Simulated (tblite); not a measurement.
# Relaxed scan, with input and output: B5H8Cl

B5H8Cl (nido-B5H9 (Cl for H, site b on B)), computed with GFN2-xTB relaxed scan under a harmonic restraint, gas phase (tblite 0.8.0).

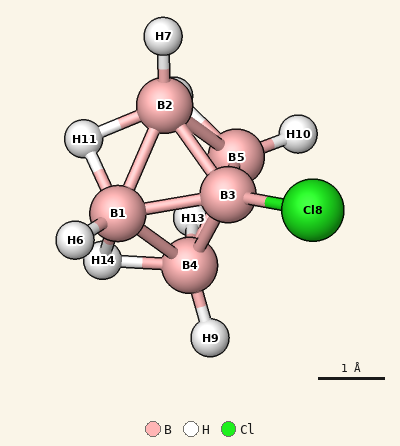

*The input geometry (ball-and-stick view, seen at an oblique angle; atoms are numbered from 1 in the order of the input).*

Bond lengths as drawn: B–B 1.70 to 1.84 Å, B–Cl 1.83 Å and B–H 1.17 to 1.34 Å.

### Summary

```json
{"quantity": "outcome", "value": "converged"}
{"quantity": "hardware", "value": "1 CPU thread, shared host"}
{"quantity": "wall time", "value": "1.1 s"}
{"quantity": "peak memory", "value": "0.18 GiB"}
```

### Input file
```
{"job": {"xc": "GFN2-xTB", "basis": "xTB", "coordinate": [["d", [10, 1], 1], ["d", [5, 1], -1]], "kind": "drive"}, "charge": 0, "multiplicity": 1}
B     -1.189225     0.541551     0.036292
B      0.344595     0.704497     1.043787
B     -0.259829    -0.801152     0.523226
B     -0.289789    -0.533740    -1.159018
B      1.244411    -0.370554    -0.151875
H     -2.318036     0.779872     0.227740
H      0.571492     1.086278     2.125636
Cl    -0.736944    -2.274970     1.489829
H     -0.623271    -1.245639    -2.024854
H      2.265657    -0.939896    -0.126197
H     -0.435666     1.579967     0.406367
H      1.412878     0.886931     0.263449
H      0.930979    -0.053274    -1.409673
H     -0.917920     0.639666    -1.266875
```

The first line tells a small driver script what to run in tblite; the rest is the geometry in Å.

Command:
```bash
OMP_NUM_THREADS=1 python <driver script> task.json out
```

### The program's output
```
point  coordinate     E/eV
  0     -1.299     -401.15919
  1     -1.125     -401.14855
  2     -0.960     -401.17034
  3     -0.803     -401.18812
  4     -0.642     -401.36073
  5     -0.488     -401.35935
  6     -0.336     -401.33424
  7     -0.184     -401.28092
  8     -0.032     -401.19852
```

Hardware: one thread of Arm Neoverse V1. The machine was shared with other jobs.
